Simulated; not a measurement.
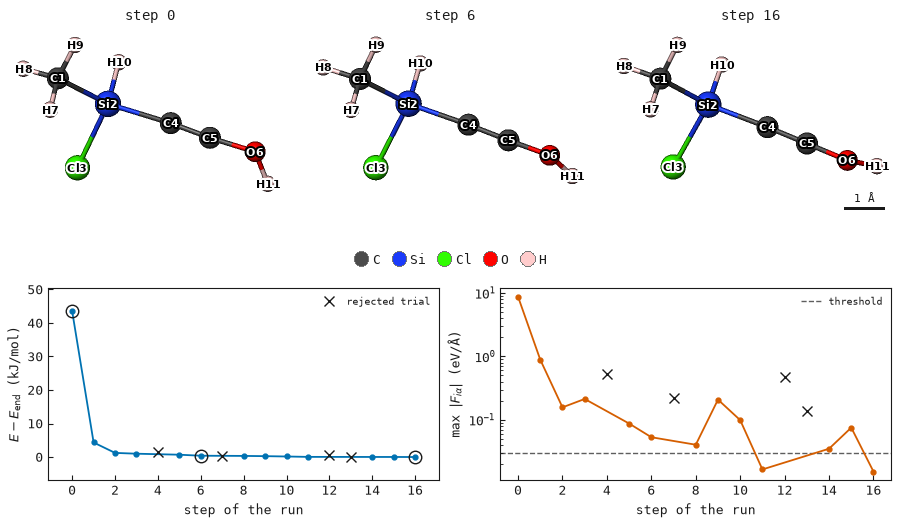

Frames of a relaxation of C3H5ClOSi (coarse preliminary run), marked on the history of the run. Style: ball-and-stick. Shown from a free direction.

The start comes from a force field.

Level of theory: RKS PBE-D4/def2-SVP. (force threshold 0.03 eV/Å; at most 200 steps)

> What happens along the run?

The atom that moves furthest after the best rigid fit is H11 (0.52 Å). Largest moves by element: H 0.52 Å, O 0.32 Å, C 0.17 Å, Cl 0.11 Å, Si 0.02 Å. Near-neighbour distances that change, for instance: Si2–C4 1.895 → 1.818 Å, C1–H8 1.036 → 1.108 Å, C4–C5 1.170 → 1.234 Å, C5–O6 1.347 → 1.303 Å. Bond angles that change, for instance: H8–C1–H9 112.0° → 108.8°, Si2–C4–C5 175.2° → 178.4°, C1–Si2–H10 109.0° → 111.8°. Over 12 accepted moves (16 points after the start) the energy falls by 43.5 kJ/mol. Largest force component: 8.7 eV/Å at the start, 0.015 eV/Å at the end. The line search rejected the trial steps at points 4, 7, 12, 13 of the run, counted from 0. The forces were under the threshold at step 11 (counted from 0), but the run went on from there. From step 0 to 6: H11 moves most (0.25 Å), energy −43.1 kJ/mol. From step 6 to 16: H11 moves most (0.28 Å), energy −0.39 kJ/mol.

Timing: the run behind this (11 atoms in its input) took 23 s of wall time on 4 threads of Arm Neoverse V1. The command was `dft run in.yaml --threads 4 --pin off --events-out ev --progress --plain --max-ram 10444MiB`. The host was shared with other jobs. The program was a development build.
